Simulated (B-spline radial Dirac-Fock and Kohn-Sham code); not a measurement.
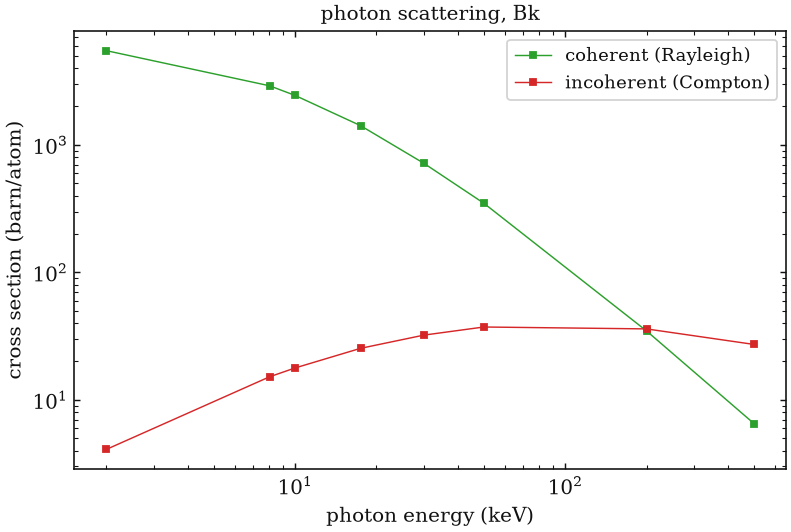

Coherent and incoherent photon scattering cross sections against photon energy, computed at the marked points and joined by straight lines. The figure is for atomic Bk ([Rn] 5f9 7s1 7p1), which is not the ground configuration. Computed with a B-spline radial code: Thomson × f² and Klein–Nishina × S on Dirac–Fock densities, without anomalous dispersion.

### What are the two cross sections at 200.0 keV?

Coherent 34.7 b, incoherent 36.0 b.

### Where does Compton scattering overtake Rayleigh scattering?

Between 50.0 keV and 200 keV.
